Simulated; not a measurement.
# Single-point calculation of MnSi

- system: MnSi (2 atoms in the cell)
- method: DFT, PBE, plane waves, PAW, spin-polarised

The structure was made by a generator, so it may or may not be a known phase. Figures and captions count atoms from 1; the log counts them from 0 in places.

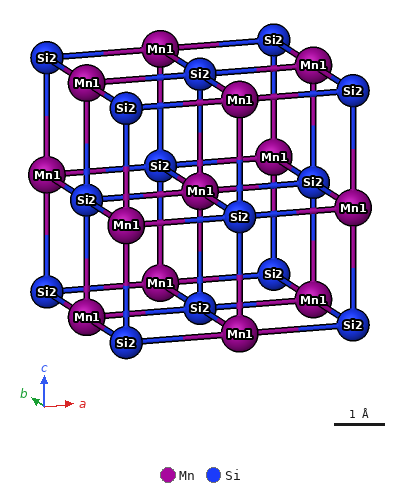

The structure as given in the input (ball-and-stick view of the cell 4 times as large as that of the calculation, set on its symmetry axes, seen slightly off an axis; atoms are numbered from 1 in the order of the input).

Summary:

| quantity | value |
| --- | --- |
| outcome | converged |
| space group (tolerance 0.01 Å) | Fm-3m (225) |
| electrons treated | 19 |
| free energy | −4534.3528 eV |
| Fermi energy | 12.776 eV |
| gap on the k-point mesh | none (metallic) |
| net moment of the cell | 2.48 μB |
| integrated absolute moment | 2.83 μB |
| pressure | −0.07 GPa |
| largest force (length of the vector) | under 0.001 eV/Å |
| hardware | 1 thread of Intel Xeon (Granite Rapids), 32 GiB of memory available, shared host |
| wall time | 15 s |
| peak memory | 0.44 GiB |

Settings chosen away from the usual ones: scf.occupations.method set to methfessel_paxton (from gaussian); scf.occupations.width set to 0.01 (from 0.1); accuracy set to high; scf.eigensolver.kind set to davidson; basis.ecutwfc removed. Warnings of the run: the state was not tested for a lower one.

The input:
```yaml
crystal:
  lattice:
    - [0.0, 2.4232474814, 2.4232474814]
    - [2.4232474814, 0.0, 2.4232474814]
    - [2.4232474814, 2.4232474814, 0.0]
  atoms:
    - { symbol: Mn, position: [0.5, 0.5, 0.5], spin: 2.66 }
    - { symbol: Si, position: [0.0, 0.0, 0.0] }
kpoints:
  mp_grid: { grid: [20, 20, 20] }
hamiltonian:
  xc: pbe
scf:
  occupations: { method: methfessel_paxton, width: 0.01 }
  eigensolver: { kind: davidson }
output:
  forces: true
  eigenvalues: true
  stress: true
magnetization:
  spin_polarized: true
accuracy: high
```

Run as:
```bash
dft run input.yaml --threads 1 --pin off --max-ram 2560MiB --backend cpu --events-out ev --progress --plain --runs-dir out
```

Output:
```
Engine: dft, x86_64-unknown-linux-gnu
Pseudopotentials: kind: paw
Pseudopotential: Mn, paw, valence charge 15, recommended cutoff 420 eV (normal), Mn.paw
Pseudopotential: Si, paw, valence charge 4, recommended cutoff 420 eV (normal), Si.paw
Functional definition: PBE
  parameter kappa = 0.804
  parameter beta = 0.06672455060314922
  exchange = pbe_x(kappa = kappa, mu = beta*pi^2/3)
  correlation = pbe_c(beta = beta)
Crystal: 2 atoms, lattice volume = 28.459 Å³
Basis set: ecut = 420 eV, 537 PW (Γ), exchange–correlation on 54×54×54 points (8 copies of the dense FFT grid, shifted against one another)
Bands: 15, of which v1, the nominal top of the filled ones, is band 10 counted from 1 (9 counted from 0)
Symmetry: 48 space group operations
Space group: Fm-3m (ITA 225), of the structure as read, at distance tolerance 3.1e-5 Å
Magnetic group: BNS 225.116 (UNI 1618), of the structure as read, at distance tolerance 3.1e-5 Å
k-points: 256 of 8000
Non-local potential: Mn, projectors of the file, l = 0: 3, l = 1: 2, l = 2: 3, l = 3: 1
Non-local potential: Si, projectors of the file, l = 0: 2, l = 1: 2, l = 2: 2
PAW form: soft (Blöchl's): semilocal exchange-correlation on the pseudo side does not see the compensation charge
PAW one-centre angular grid: Mn, 590 points (default); XC on 64 Gauss nodes
PAW one-centre angular grid: Si, 110 points (default); XC on 64 Gauss nodes
Initial density: superposition of atomic densities (chi_scale 0.1, normalization cell)
Starting moments: Σ|m| = 2.66 μB on 1 of 2 sites
Initial wavefunctions: pseudopotential atomic-orbital guess
Functional: x = pbe(κ = 0.804, μ = 0.2195149727645171), c = pbe(β = 0.06672455060314922)
iter 1 solved again at ethr=5.54e-3 eV; its pass at ethr=1.00e-1 eV (dr2=1.05e0 eV) is discarded
SCF iter   1: F=—  HF=-4533.967202 eV  |F-HF|=—  |Δ(HF+E_count)|=         —  Δρ=4.80e-2 (↑2.32e-2 ↓4.80e-2)  dr2=9.92e-1  dr2_m=1.17e-1  M=2.635 μB ∫|m|=2.885 μB  β_m=0.30  ethr=5.54e-3  ⟨swp⟩=2.6  Hψ=38914  notcnv=0
Mixer restart at iter 1: flushing history
preconditioner: auto → none  [metal: Δε(μ)=0.005 eV  Ē_g=7.854 eV  σ=0.010 eV  W_gap=0.27  n_scr=8 (ndim 8)  ℏωp=23.1 eV  f_vac=0.000  D(μ)=1.51/eV (n_scr^D=14)  sad-step TF]
iter 2 solved again at ethr=2.09e-4 eV; its pass at ethr=5.22e-3 eV (dr2=3.97e-2 eV) is discarded
SCF iter   2: F=—  HF=-4533.511542 eV  |F-HF|=—  |Δ(HF+E_count)|=   4.56e-1  Δρ=2.49e-2 (↑2.41e-2 ↓2.49e-2)  dr2=3.56e-2  dr2_m=1.41e-1  M=2.682 μB ∫|m|=2.992 μB  β_m=0.36  ethr=2.09e-4  ⟨swp⟩=4.2  Hψ=36375  notcnv=0  defer=47
eigensolver tolerance schedule: the retry pair's looser diagonalisation over-reported the residual by 0.11 of it (diagonalisation noise at 0.12 of the residual, at the tolerance the schedule requests for it); recorded, not acted on — ethr = c·dr2/N_el stays at c = 1.0e-1
SCF iter   3: F=—  HF=-4533.472899 eV  |F-HF|=—  |Δ(HF+E_count)|=         —  Δρ=2.94e-2 (↑2.94e-2 ↓1.08e-2)  dr2=2.27e-1  dr2_m=7.05e-2  M=2.695 μB ∫|m|=3.014 μB  β_m=0.36  ethr=1.87e-4  ⟨swp⟩=2.2  Hψ=15484  notcnv=0  defer=10
Mixer restart at iter 3: flushing history
SCF iter   4: F=—  HF=-4533.968613 eV  |F-HF|=—  |Δ(HF+E_count)|=   4.96e-1  Δρ=8.20e-3 (↑6.08e-3 ↓8.20e-3)  dr2=1.10e-2  dr2_m=8.95e-3  M=2.599 μB ∫|m|=2.925 μB  β_m=0.36  ethr=1.87e-4  ⟨swp⟩=4.7  Hψ=28338  notcnv=0  defer=3
SCF iter   5: F=—  HF=-4534.137545 eV  |F-HF|=—  |Δ(HF+E_count)|=   1.69e-1  Δρ=7.57e-3 (↑7.57e-3 ↓6.31e-3)  dr2=2.73e-2  dr2_m=6.27e-3  M=2.599 μB ∫|m|=2.932 μB  β_m=0.47  ethr=5.79e-5  ⟨swp⟩=4.0  Hψ=20335  notcnv=0  defer=2
SCF iter   6: F=—  HF=-4534.341844 eV  |F-HF|=—  |Δ(HF+E_count)|=   2.04e-1  Δρ=3.90e-3 (↑3.17e-3 ↓3.90e-3)  dr2=7.72e-4  dr2_m=3.14e-3  M=2.540 μB ∫|m|=2.887 μB  β_m=0.73  ethr=5.79e-5  ⟨swp⟩=4.6  Hψ=27253  notcnv=0  defer=3
SCF iter   7: F=—  HF=-4534.352482 eV  |F-HF|=—  |Δ(HF+E_count)|=   1.06e-2  Δρ=2.82e-3 (↑1.55e-3 ↓2.82e-3)  dr2=4.66e-4  dr2_m=1.23e-3  M=2.504 μB ∫|m|=2.853 μB  β_m=0.87  ethr=4.06e-6  ⟨swp⟩=4.1  Hψ=23461  notcnv=0  defer=14
SCF iter   8: F=—  HF=-4534.352743 eV  |F-HF|=—  |Δ(HF+E_count)|=   2.62e-4  Δρ=1.24e-3 (↑7.35e-4 ↓1.24e-3)  dr2=7.23e-5  dr2_m=2.51e-4  M=2.492 μB ∫|m|=2.841 μB  β_m=0.93  ethr=2.45e-6  ⟨swp⟩=3.0  Hψ=18477  notcnv=0  defer=4
SCF iter   9: F=—  HF=-4534.352826 eV  |F-HF|=—  |Δ(HF+E_count)|=   8.24e-5  Δρ=1.98e-4 (↑5.08e-5 ↓1.98e-4)  dr2=7.24e-6  dr2_m=3.72e-6  M=2.484 μB ∫|m|=2.833 μB  β_m=0.92  ethr=3.81e-7  ⟨swp⟩=3.6  Hψ=18527  notcnv=0  defer=5
SCF iter  10: F=—  HF=-4534.352780 eV  |F-HF|=—  |Δ(HF+E_count)|=         —  Δρ=1.23e-4 (↑1.13e-4 ↓1.23e-4)  dr2=1.69e-5  dr2_m=5.25e-8  M=2.482 μB ∫|m|=2.832 μB  β_m=0.92  ethr=3.81e-8  ⟨swp⟩=4.0  Hψ=17405  notcnv=0  defer=3
Mixer restart at iter 10: flushing history
iteration 10: the input's own smearing fills from here on; a Gaussian of 0.01 eV has filled iterations ahead of it
SCF iter  11: F=—  HF=-4534.352857 eV  |F-HF|=—  |Δ(HF+E_count)|=   7.79e-5  S|Δr|=    0.00e0  Δρ=8.19e-4 (↑7.68e-4 ↓8.19e-4)  dr2=6.95e-4  dr2_m=1.46e-6  M=2.478 μB ∫|m|=2.831 μB  β_m=0.52  ethr=3.81e-8  ⟨swp⟩=4.8  Hψ=24095  notcnv=0  defer=1  recentre
SCF iter  12: F=—  HF=-4534.352778 eV  |F-HF|=—  |Δ(HF+E_count)|=   7.96e-5  S|Δr|=    0.00e0  Δρ=1.32e-5 (↑1.32e-5 ↓1.17e-5)  dr2=3.30e-8  dr2_m=3.44e-8  M=2.481 μB ∫|m|=2.832 μB  β_m=0.76  ethr=3.81e-8  ⟨swp⟩=4.9  Hψ=23960  notcnv=0  defer=1
iter 13 met the thresholds in force, and the SCF goes on for the forces or the stress (scf.convergence.dr2_threshold)
SCF iter  13: F=-4534.352778 eV  HF=-4534.352778 eV  |F-HF|=4.97e-9  |Δ(HF+E_count)|=   7.95e-8  S|Δr|=    0.00e0  Δρ=4.90e-6 (↑4.90e-6 ↓3.65e-6)  dr2=9.88e-9  dr2_m=2.40e-9  M=2.481 μB ∫|m|=2.832 μB  β_m=0.81  ethr=1.74e-10  ⟨swp⟩=3.2  Hψ=15204  notcnv=0
SCF iter  14: F=—  HF=-4534.352778 eV  |F-HF|=—  |Δ(HF+E_count)|=   4.24e-9  S|Δr|=    0.00e0  Δρ=2.19e-6 (↑2.19e-6 ↓7.30e-7)  dr2=1.13e-9  dr2_m=4.16e-10  M=2.481 μB ∫|m|=2.832 μB  β_m=0.90  ethr=5.20e-11  ⟨swp⟩=3.1  Hψ=13333  notcnv=0
SCF iter  15: F=—  HF=-4534.352778 eV  |F-HF|=—  |Δ(HF+E_count)|=  6.09e-10  S|Δr|=    0.00e0  Δρ=1.09e-6 (↑3.18e-7 ↓1.09e-6)  dr2=2.75e-10  dr2_m=1.17e-10  M=2.481 μB ∫|m|=2.832 μB  β_m=0.95  ethr=5.94e-12  ⟨swp⟩=3.7  Hψ=16091  notcnv=0
SCF iter  16: F=—  HF=-4534.352778 eV  |F-HF|=—  |Δ(HF+E_count)|=  2.73e-11  S|Δr|=    0.00e0  Δρ=3.24e-7 (↑1.28e-7 ↓3.24e-7)  dr2=3.28e-11  dr2_m=7.86e-12  M=2.481 μB ∫|m|=2.832 μB  β_m=0.89  ethr=1.45e-12  ⟨swp⟩=3.0  Hψ=13917  notcnv=0
SCF iter  17: F=-4534.352778 eV  HF=-4534.352778 eV  |F-HF|=0.00e0  |Δ(HF+E_count)|=    0.00e0  S|Δr|=    0.00e0  Δρ=2.99e-8 (↑2.86e-8 ↓2.99e-8)  dr2=1.59e-14  dr2_m=1.98e-13  M=2.481 μB ∫|m|=2.832 μB  ethr=1.00e-12  ⟨swp⟩=2.0  Hψ=12587  notcnv=0
SCF 1 converged in 17 iterations: F = -4534.352778 eV  dr2 = 1.59e-14
  Residual-converged pass: ⟨swp⟩=4.1  Hψ=21355  notcnv=0  max |occ|·‖R‖ = 9.9e-9 eV (tolerance 1.0e-8 eV)  dr2=7.14e-14  dr2_m=1.92e-13  dr2_onsite=1.62e-13  max |Δocc| = 2.1e-10
  greatest PAW one-centre occupation: 1.001 electrons in one spin orbital (limit 2), on the Mn atom at site 0 (counted from 0), in its partial waves of l = 1
```

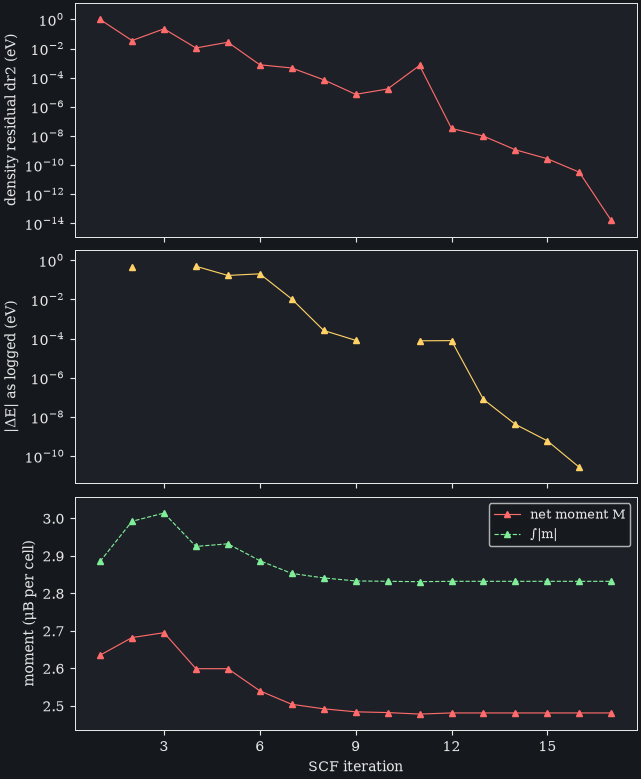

Convergence of the self-consistent field: density residual dr2, size of the energy change and magnetic moment against the SCF iteration. The residual falls unevenly and jumps up by a factor of two or more 4 times on the way down. The net moment goes from 2.6 to 2.5 μB per cell.

```
the search or the solves at the SCF's close seem to have found levels that the self-consistency loop had missed (the run counts 2). By its estimate they hold under 1e-12 electrons; where the run keeps them, the occupations were computed again with them
this state was not tested for a lower state beside it, because cold or Methfessel-Paxton smearing, or corrected tetrahedra, fill the levels in a way that the test cannot read (fill_not_monotonic; see scf.lower_state_search)
SCF converged after 17 iterations
Magnetization: 2.4812 μB (10.7406 up, 8.2594 down)
Absolute magnetization: 2.8320 μB (∫|ρ↑−ρ↓|, with the PAW one-centre terms)
Spin contamination: 0.1054 ħ² per cell (⟨S²⟩ above its minimum at these occupations)
Per-site moments (μB) at R_I (Å): [(2.487317852894492, 0.9995895860774999), (-0.10671989666010136, 0.9995895860774999)]
Free energy (F): -4534.352778 eV
Harris-Foulkes:  -4534.352778 eV  (|F-HF|=0.00e0)
Internal energy: -4534.352779 eV  (E = F + TS)
E sigma→0 (E₀):  -4534.352778 eV
Entropy (-TS):   0.000001 eV (0.001 meV/atom)
Fermi energy:    12.775705 eV
--- Per-component energies (eV) ---
  E_band       = -243.734447
  E_kinetic    = 348.409816
  E_local      = -2300.918015  (includes V_loc(G=0)·N_el)
  E_nonlocal   = 270.067748
  E_hartree    = 968.537833
  E_xc         = -169.616543
  E_vxc        = -193.240756  (∫ρ·V_xc dr)
  E_paw        = -1815.081613  (= ΣΔE_a)
  E_vpaw       = -305.128907  (= ΣTr[D̂ρ^β])
  E_aug_tail   = -0.000003  (compensation charges beyond the density's cutoff)
  E_ewald      = -1835.752004
  E_smearing   = 0.000001  (= −TS)
  E_closure    = -0.000000  (closes the sum)
  Σ components = -4534.352778   (vs F -4534.352778, Δ=0.00e0)
--- Forces (eV/Å), atoms counted from 1 ---
  atom   1  Mn     0.00000000    -0.00000000    -0.00000000
  atom   2  Si    -0.00000000     0.00000000     0.00000000
  max |Σ_I F_I| component: 1.54e-28 eV/Å
--- Stress (GPa, compression-positive) ---
       -0.072577       0.000000      -0.000000
       -0.000000      -0.072577       0.000000
        0.000000      -0.000000      -0.072577
  P = ⅓ Tr σ = -0.0726 GPa (-0.726 kbar)
--- Band table (eV; the first three rows and the last of 512) ---
  k-point 0 ↑: bands = ["-67.7383", "-36.5021", "-36.5021", "-36.5021", "1.1756", "10.0932", "10.0932", "10.0932", "10.5778", "10.5778", "16.4446", "16.4446", "16.4446", "22.8892", "22.8892"]
  k-point 1 ↑: bands = ["-67.7382", "-36.5027", "-36.5022", "-36.5022", "1.2231", "10.0630", "10.1030", "10.1030", "10.5540", "10.5540", "16.2264", "16.4891", "16.4891", "22.4313", "22.9111"]
  k-point 2 ↑: bands = ["-67.7381", "-36.5045", "-36.5025", "-36.5025", "1.3650", "9.9695", "10.1192", "10.1192", "10.5005", "10.5005", "15.6526", "16.6158", "16.6158", "21.8097", "22.9461"]
  k-point 255 ↓: bands = ["-64.9700", "-33.8100", "-33.8100", "-33.8026", "5.6108", "8.9975", "8.9975", "10.0497", "13.5945", "14.0752", "14.0752", "14.1728", "14.6651", "22.7933", "22.8590"]
```

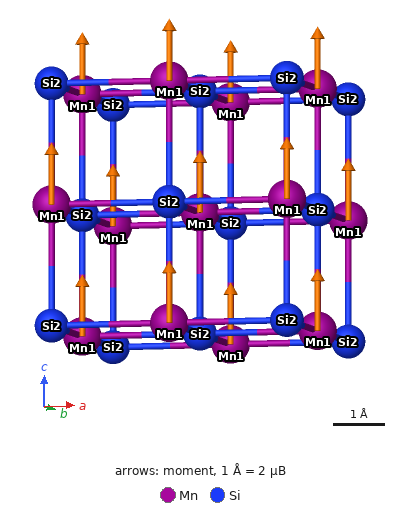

Magnetic moments of the sites as orange arrows (ball-and-stick view of the cell 4 times as large as that of the calculation, set on its symmetry axes, seen at an oblique angle; atoms are numbered from 1 in the order of the input); small moments hardly show. The run is collinear, so the axis drawn is arbitrary. Site moments: Mn1 (2.49 μB); Si2 (−0.11 μB). They are counted near the atoms and needn't add up to the moment of the cell.

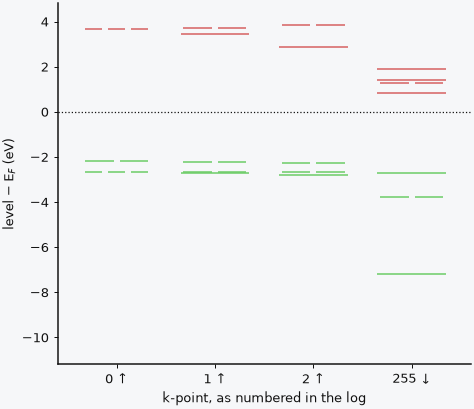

Kohn–Sham levels near the Fermi level (dotted) at the few k-points that the log prints; levels within 0.02 eV of each other stand side by side. The system is metallic on the full mesh.
